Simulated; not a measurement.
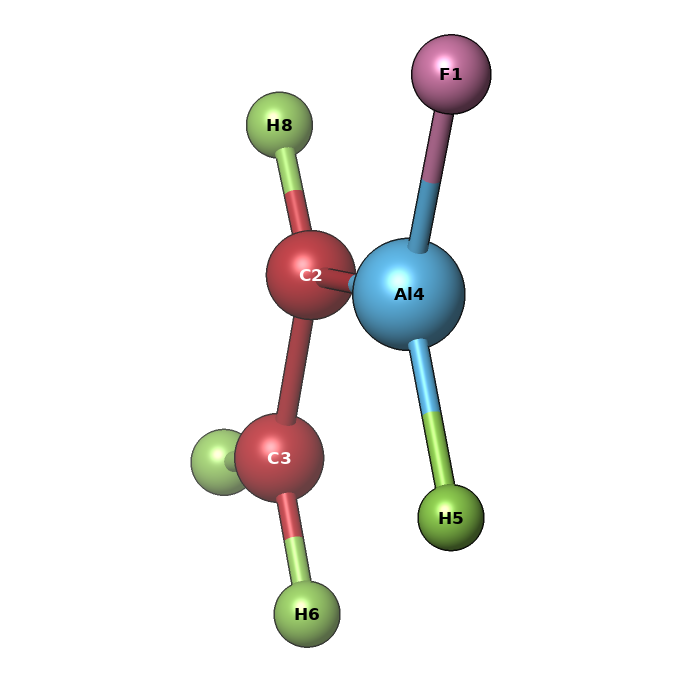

C2 lies behind Al4. The molecule seen a little off the Al4–C2 bond, Al4 in front. Distant atoms are faded towards the background colour. Computed geometry: PBE0-D4/def2-TZVP optimisation. No frequency run is at hand to confirm it as a minimum.

Question: What is the torsion angle F1–Al4–C2–C3? The sign is positive where the front bond must turn clockwise to cover the back bond.

Answer: 180°, antiperiplanar (anti).

Timing: the PBE0-D4/def2-TZVP run behind this (8 atoms in its input) took 26 s (wall time) on 2 threads of Arm Neoverse V2. The host was shared, and the program was a development build.
